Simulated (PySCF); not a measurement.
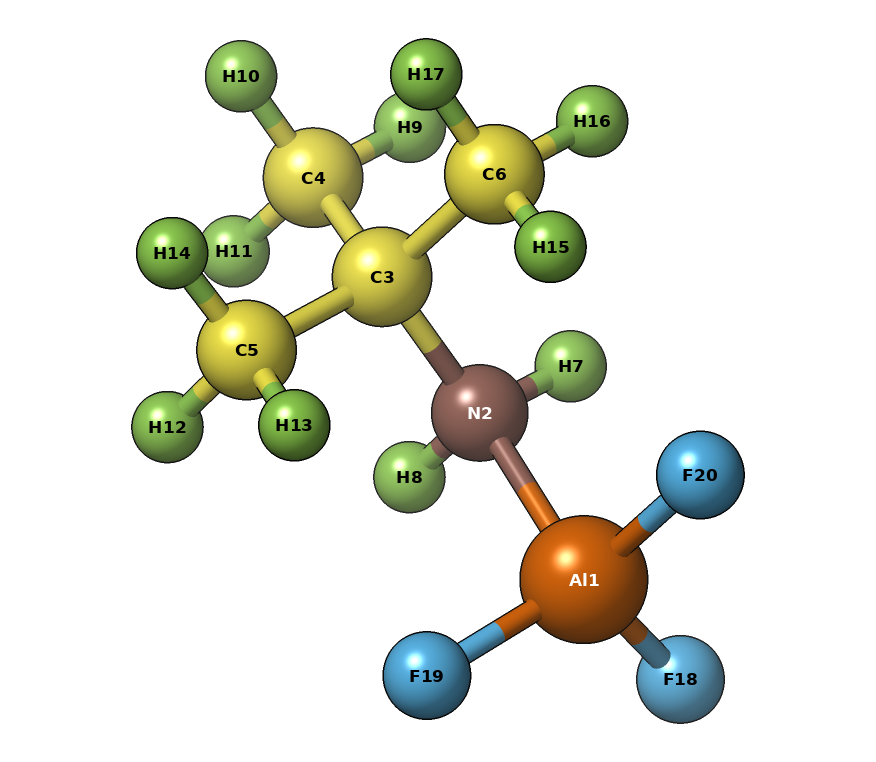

Computed geometry: PBE0-D3(BJ)/def2-SVP optimisation. No frequency run is at hand to confirm it as a minimum. Method: delta-SCF UKS SCAN, pcX-2 on the ionised atom (unc-x2c-TZVPall on a metal), pcseg-1 elsewhere, spin-free X2C (PySCF 2.14.0).

Give the core-electron binding energies (to vacuum; p and d levels without spin–orbit splitting) of Al1 1s, Al1 2p, N2 1s, C3 1s, C4 1s, F18 1s.

```
atom  level  binding energy (eV)
 Al1     1s               1567.7
 Al1     2p                 81.0
  N2     1s                407.4
  C3     1s                292.8
  C4     1s                291.5
 F18     1s                691.1
```

The PySCF run behind this (20 atoms in its input) took 58 s on 2 threads of AMD EPYC 7B13, with a peak memory of 1 GiB. The host was shared, so the time is rough.
